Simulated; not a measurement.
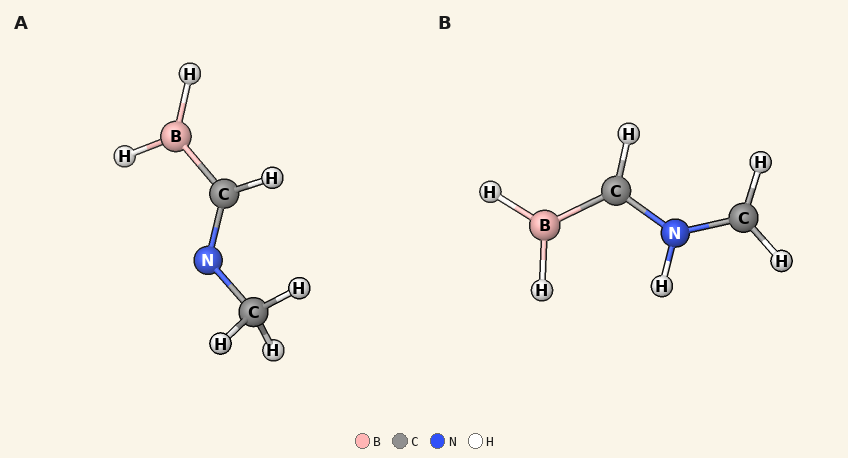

2 stationary structures of one formula. Geometries: PBE0-D4/def2-TZVP. Electronic energies: RHF-CCSD(T) (frozen core)/def2-TZVPP, without zero-point energy. No frequency run is at hand to confirm each as a minimum. Each is one conformer, not always the lowest.

**Which is lowest in energy, and by how much?**

A is lowest; B lies 0.219 eV above it.

Give E(B) − E(A) in eV at these levels too: B3LYP-D4/def2-TZVPP; r2SCAN-D4/def2-TZVPP; ωB97M-V/def2-TZVPP; PBE0-D4/def2-TZVP; PBE-D4/def2-TZVPP; PBE0-D4/def2-TZVPP; RHF-CCSD(T) (frozen core)/def2-TZVPP.

| level | E(B) − E(A) (eV) |
| --- | --- |
| B3LYP-D4/def2-TZVPP | +0.038 |
| r2SCAN-D4/def2-TZVPP | −0.087 |
| ωB97M-V/def2-TZVPP | +0.232 |
| PBE0-D4/def2-TZVP | +0.019 |
| PBE-D4/def2-TZVPP | −0.180 |
| PBE0-D4/def2-TZVPP | +0.001 |
| RHF-CCSD(T) (frozen core)/def2-TZVPP | +0.219 |

Timing: 14 timed runs behind this (inputs of 10 atoms) needed 1.9 to 56 s of wall time each (median 3.2 s), on 2 threads of AMD EPYC 7B13. The hosts were shared, so the times are rough. The program was a development build.
